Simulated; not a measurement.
ZnO (slab)

```
Zn O
1.0
     3.15700    0.00000    0.00000
    -1.57850    2.73404    0.00000
     0.00000    0.00000   28.00000
Zn O
1 1
Direct
  0.33333 0.66667 0.50766
  0.66667 0.33333 0.49234
```

Not relaxed (largest force 1.0 eV/Å); PAW files of the earlier set (soft_1).

Level of theory: DFT PBE, scalar-relativistic, plane waves, PAW.

In a PAW calculation such maps are meaningful between the atoms, not at the nuclei.

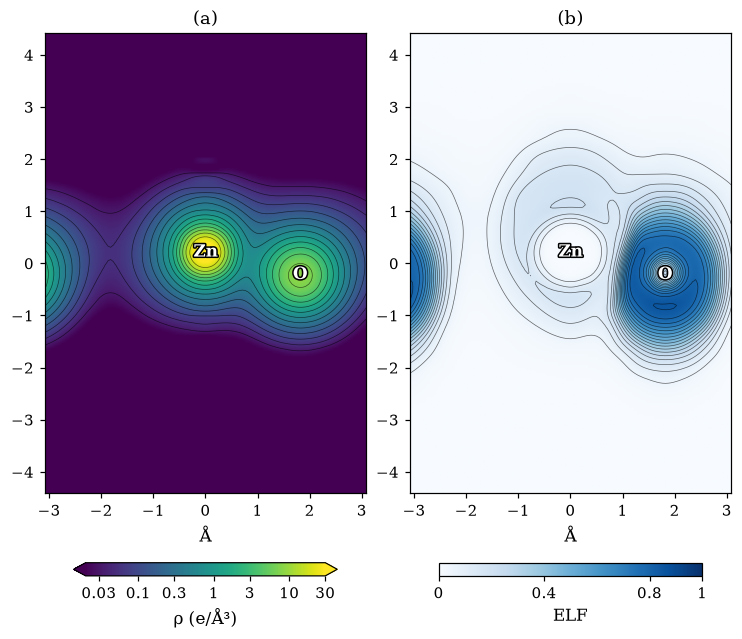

Figure 1. (a) valence electron density; (b) electron localisation function on the (110) plane of the calculation cell, a cut from vacuum to vacuum.

> Interpret the plot.

The section cuts through Zn and O sites.
Zn–O (1.87 Å): ρ is about 0.75 e/Å³ halfway; the ELF peaks at about 0.80 in the valence shell of O, 0.6 Å from its nucleus, and is about 0.30 at the midpoint; no shared electron pair shows on this line.
The density dies away to nearly zero in the vacuum.
The ELF also peaks beside O, away from the bonds: lone-pair regions.

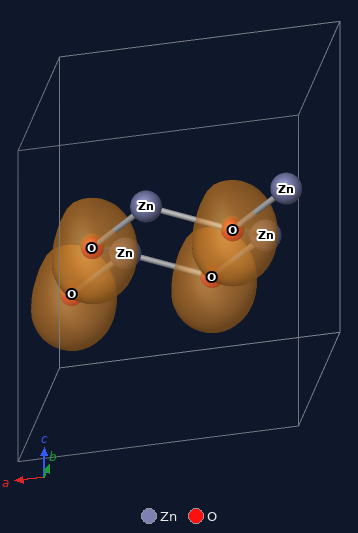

Figure 2. Isosurface of the ELF at 0.55 (orange), seen at an oblique angle. Only the valence region is drawn (cores and ρ < 0.01 e/Å³ removed). Sticks mark near contacts.

> Identify the bonds, lone pairs and shells in this picture.

At this value the surface marks out one region wrapped around O (its valence shell), counted in one cell of 2 atoms. Counts are for one cell; the picture repeats the cell along the surface.

> Metal or insulator at this level of theory?

It is gapped, with a Kohn–Sham gap of 1.3 eV on the k-point mesh, an upper bound to the gap of this method.

The PBE single point behind this (2 atoms in its input) took 7.1 s (wall time) on one thread of Intel Xeon Platinum 8259CL (Skylake/Cascade Lake), with a peak memory of 0.46 GiB. Launch command: `dft run input.yaml --threads 1 --pin off --max-ram 3072MiB --backend cpu --events-out ev --progress --plain --runs-dir out`. The host was shared, so the time is rough. The program was a development build.
